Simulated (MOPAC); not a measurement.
**CH6BNO2 (SMILES OBNCO): PM7-HH**

What is the vertical ionisation energy of CH6BNO2 at PM7-HH? 

The results are computed with MOPAC 23.2.5.

6 further runs of the same task are left out: 1 that didn't finish, 5 set aside as unsound or not needed.

## 1. The structure to begin with

The species is CH6BNO2 (11 atoms), meant as a singlet with charge 0. SMILES: `OBNCO`. Geometry: optimised at PM7-HH. This is a higher conformer, about 10 kJ/mol above the lowest found by a separate search.

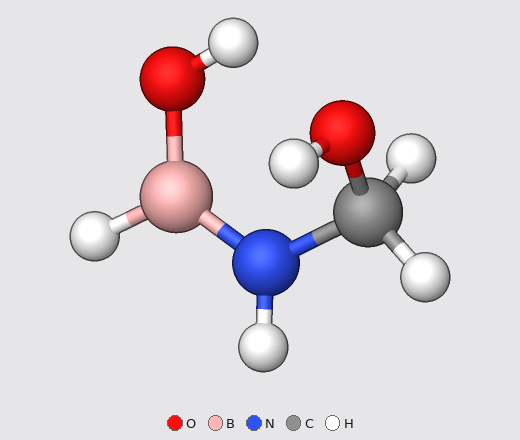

Viewed from a chosen angle; oxygen red, boron pink, nitrogen blue, carbon grey, hydrogen white.

## 2. The harmonic vibrations at PM7-HH

File job.mop:

```
PM7-HH THERMO(200,600,200) FORCE AUX(PRECISION=9) THREADS=1
CH6BNO2

O     -0.336462 1     1.882042 1     0.503521 1
B     -0.052508 1     0.745977 1     1.272340 1
N      0.074520 1    -0.560533 1     0.761688 1
C     -0.171070 1    -0.851706 1    -0.642986 1
O      0.582191 1     0.011270 1    -1.467358 1
H     -0.368205 1     1.757633 1    -0.451575 1
H      0.079952 1     0.989832 1     2.428790 1
H      0.357691 1    -1.341674 1     1.327928 1
H     -1.221476 1    -0.592574 1    -0.948222 1
H      0.099949 1    -1.908719 1    -0.893094 1
H      1.532397 1     0.019758 1    -1.235931 1
```

Run with:

```
$ mopac job.mop
```

job.out (excerpt; [...] marks lines left out):

```text
MOPAC v23.2.5
PM7-HH CALCULATION RESULTS
[...]
           Empirical Formula: C H6 N O2 B  =    11 atoms
      MOLECULAR POINT GROUP   :   C1
[...]
 DIPOLE           X         Y         Z       TOTAL
 POINT-CHG.     3.196     1.446    -0.186     3.513
 HYBRID        -0.117     0.795     0.501     0.947
 SUM            3.079     2.241     0.315     3.821
          GRADIENT NORM =   0.00834
[...]
          ZERO POINT ENERGY      49.306 KCAL/MOL
[...]
 FREQUENCY            70.98         C  4 -- O  5         +26.5% (540.8%)      0.0%
[...]
 FREQUENCY           200.32         C  4 -- O  5         +21.4% (218.8%)      0.2%
[...]
 FREQUENCY          2721.24         C  4 -- H 10         +50.1% ( 68.8%)     97.7%
[...]
 FREQUENCY          2742.82         O  1 -- H  6         +98.4% ( 99.2%)     98.6%
[...]
 FREQUENCY          2802.56         N  3 -- H  8         +77.3% ( 88.4%)    100.0%
[...]
 FREQUENCY          2809.76         O  5 -- H 11         +77.8% ( 88.3%)     98.9%
[...]
   TEMP. (K)   PARTITION FUNCTION   H.O.F.    ENTHALPY  HEAT CAPACITY ENTROPY
                                   KCAL/MOL   CAL/MOLE    CAL/K/MOL  CAL/K/MOL
 298.00  VIB.     0.1426D+02                  2081.5088    15.2593    12.2661
         ROT.     0.8398D+05                   888.2803     2.9808    25.5124
         INT.     0.1198D+07                  2969.7891    18.2401    37.7785
         TRA.     0.6264D+27                  1480.4672     4.9680    38.8532
         TOT.                     -142.206    4450.2563    23.2081    76.6317
 200.00  VIB.     0.4680D+01                   863.9300     9.6158     7.3863
         ROT.     0.4617D+05                   596.1613     2.9808    24.3237
[...]
           FORCE CONSTANT IN CARTESIAN COORDINATES (Millidynes/A)
    ATOM   CHEMICAL       X               Y               Z
   NUMBER   SYMBOL  FORCE CONSTANT  FORCE CONSTANT  FORCE CONSTANT
      1       O        5.842893        3.539977        0.405660
      2       B        7.501585        7.083030        1.337292
      3       N        8.268234        8.856555        1.257459
      4       C        7.280725        7.293526        6.848179
      5       O        4.248253        1.058915        6.425666
      6       H        1.722098        3.090625        0.225434
      7       H        1.041227        3.347944        0.255036
      8       H        4.386453        1.168365        0.195688
      9       H        1.599158        0.879792        3.116493
     10       H        2.330832        2.518721        0.770597
[...]
 * JOB ENDED NORMALLY *
[...]
```

It took 0.28 s on 1 thread of Intel Xeon Platinum 8259CL at 2.50GHz (Skylake/Cascade Lake), shared host.

## 3. The doublet cation: a single-point energy at PM7-HH

File run.mop:

```
uhf 1scf charge=1 disp pm7-hh aux(precision=6) t=10m threads=1
CH6BNO2 energy

O -0.336462 1 1.882042 1 0.503521 1
B -0.052508 1 0.745977 1 1.272340 1
N 0.074520 1 -0.560533 1 0.761688 1
C -0.171070 1 -0.851706 1 -0.642986 1
O 0.582191 1 0.011270 1 -1.467358 1
H -0.368205 1 1.757633 1 -0.451575 1
H 0.079952 1 0.989832 1 2.428790 1
H 0.357691 1 -1.341674 1 1.327928 1
H -1.221476 1 -0.592574 1 -0.948222 1
H 0.099949 1 -1.908719 1 -0.893094 1
H 1.532397 1 0.019758 1 -1.235931 1
```

Run with:

```
$ mopac run.mop
```

run.out (excerpt; [...] marks lines left out):

```text
MOPAC v23.2.5
PM7-HH CALCULATION RESULTS
[...]
           Empirical Formula: C H6 N O2 B  =    11 atoms
      MOLECULAR POINT GROUP   :   C1
[...]
     SCF FIELD WAS ACHIEVED
[...]
                              SUM =         79.49500 KCAL/MOL = FINAL HEAT OF FORMATION
          TOTAL ENERGY            =      -1029.99106 EV
          ELECTRONIC ENERGY       =      -3326.11092 EV
          CORE-CORE REPULSION     =       2296.11987 EV
          COSMO AREA              =        108.90 SQUARE ANGSTROMS
          COSMO VOLUME            =         94.74 CUBIC ANGSTROMS
          IONIZATION POTENTIAL    =         16.815768 EV
          ALPHA SOMO LUMO (EV)    =        -16.895 -5.685
          BETA  SOMO LUMO (EV)    =        -16.816 -9.182
          NO. OF ALPHA ELECTRONS  =         15
          NO. OF BETA  ELECTRONS  =         14
          MOLECULAR WEIGHT        =         74.8739         POINT GROUP:  C1
[...]
              NET ATOMIC CHARGES AND DIPOLE CONTRIBUTIONS
  ATOM NO.   TYPE          CHARGE      No. of ELECS.   s-Pop       p-Pop
    1          O          -0.395573        6.3956     1.78933     4.60624
    2          B           0.382156        2.6178     0.71875     1.89910
    3          N          -0.117126        5.1171     1.56421     3.55292
    4          C           0.035827        3.9642     1.11699     2.84719
    5          O          -0.456578        6.4566     1.85495     4.60162
    6          H           0.346445        0.6536     0.65356
    7          H           0.118428        0.8816     0.88157
    8          H           0.313751        0.6862     0.68625
    9          H           0.233650        0.7664     0.76635
   10          H           0.196056        0.8039     0.80394
   11          H           0.342965        0.6570     0.65704
 DIPOLE           X         Y         Z       TOTAL
 POINT-CHG.     0.232    -4.258     2.651     5.021
 HYBRID         0.418    -0.329    -0.770     0.936
 SUM            0.650    -4.587     1.881     5.000
[...]
                    (S**2)  =    0.769690
[...]
 * JOB ENDED NORMALLY *
[...]
```

It took 0.06 s on 1 thread of Intel Xeon Platinum 8259CL at 2.50GHz (Skylake/Cascade Lake), shared host.

## 4. Summary of results

At PM7-HH:

```
                                          quantity            value
                  run 2, PM7-HH: heat of formation  -142.2 kcal/mol
         run 2, PM7-HH: lowest harmonic wavenumber          71 cm⁻¹
        run 2, PM7-HH: highest harmonic wavenumber        2810 cm⁻¹
                  run 2, PM7-HH: zero-point energy     206.3 kJ/mol
                      doublet cation: total energy     -37.85147 Eh
        doublet cation: HOMO energy (over α and β)        -16.82 eV
        doublet cation: LUMO energy (over α and β)         -9.18 eV
                 doublet cation: dispersion energy     -1.69 kJ/mol
                 doublet cation: heat of formation    79.5 kcal/mol
                              doublet cation: ⟨S²⟩            0.770
vertical ionisation energy (to the doublet cation)         9.614 eV
```

The vertical ionisation energy comes to 9.61 eV (928 kJ/mol). All 27 modes (run 2, PM7-HH) are real, so the shape is a minimum at this level.
